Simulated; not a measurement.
# K_Ga in GaN: formation energy and charge states

K on a Ga site (K_Ga) in GaN (F4̄3m), in a supercell of 54 atoms. The energies are HSE06 results of an electronic-structure code, at geometries from r²SCAN. Formation energies are given with chemical potentials of the pure elements. For Ga that is the Ga-rich limit. Other conditions shift all charge states alike, by an amount that depends on the compounds of K too. Each straight piece belongs to one charge state, whose charge is the slope; dots mark the transition levels.

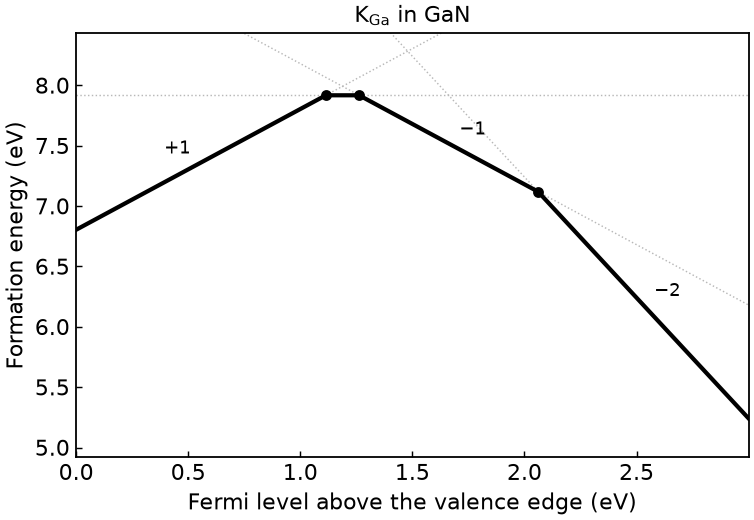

From the valence edge to the conduction edge the lowest charge state goes +1 → 0 → −1 → −2. The transition levels are ε(+1/0) = 1.11 eV, ε(0/−1) = 1.26 eV and ε(−1/−2) = 2.06 eV, counted from the valence edge.

Charge states from +1 to −2 were run. The corrections for finite cell size reach 0.77 eV. The gap is 3.00 eV in HSE06. K is taken from the pure element. If one of its compounds is more stable under these conditions, the defect costs more, by the same amount in every charge state.

Unless a measurement is named, the values are calculated.

Measured cost of this study's runs, whether or not they are used above, on shared hosts:

| run | level | formula | atoms | charge | k-mesh | cutoff | hardware | runs | wall time |
| --- | --- | --- | --- | --- | --- | --- | --- | --- | --- |
| SCF | HSE06 | KGa26N27 | 54 | -2 | 2×2×2 | 420 eV | 1 × NVIDIA GB200 (shared by up to 2 runs) with 32 threads of Arm Neoverse V2 | 1 | 18 s |
| SCF and fields at the nuclei | HSE06, spin-polarised | KGa26N27 | 54 | -1 | 2×2×2 | 420 eV | 1 × NVIDIA GB200 (shared by up to 2 runs) with 32 threads of Arm Neoverse V2 | 1 | 39 s |
| SCF | HSE06 | KGa26N27 | 54 | 0 | 2×2×2 | 420 eV | 1 × NVIDIA GB200 (shared by up to 2 runs) with 32 threads of Arm Neoverse V2 | 1 | 49 s |
| SCF and fields at the nuclei | HSE06, spin-polarised | KGa26N27 | 54 | 0 | 2×2×2 | 420 eV | 1 × NVIDIA GB200 (shared by up to 2 runs) with 32 threads of Arm Neoverse V2 | 1 | 61 s |
| SCF and fields at the nuclei | HSE06, spin-polarised | KGa26N27 | 54 | +1 | 2×2×2 | 420 eV | 1 × NVIDIA GB200 (shared by up to 2 runs) with 32 threads of Arm Neoverse V2 | 2 | 44 to 61 s each |
| SCF | HSE06 | GaN | 54 | 0 | 2×2×2 | 420 eV | 1 × NVIDIA GB200 (shared by up to 2 runs) with 32 threads of Arm Neoverse V2 | 1 | 8.4 s |
| SCF | HSE06 | GaN | 2 | 0 | 8×8×8 | 420 eV | 1 × NVIDIA GB200 (shared by up to 2 runs) with 32 threads of Arm Neoverse V2 | 1 | 5.2 s |
| place-levels (post-processing) | HSE06 | KGa26N27 | 54 | 0 | – | – | 32 threads of Arm Neoverse V2 | 1 | 0.38 s |

Each time is that of one step. Some steps read the files of earlier runs, which need not all be listed here.
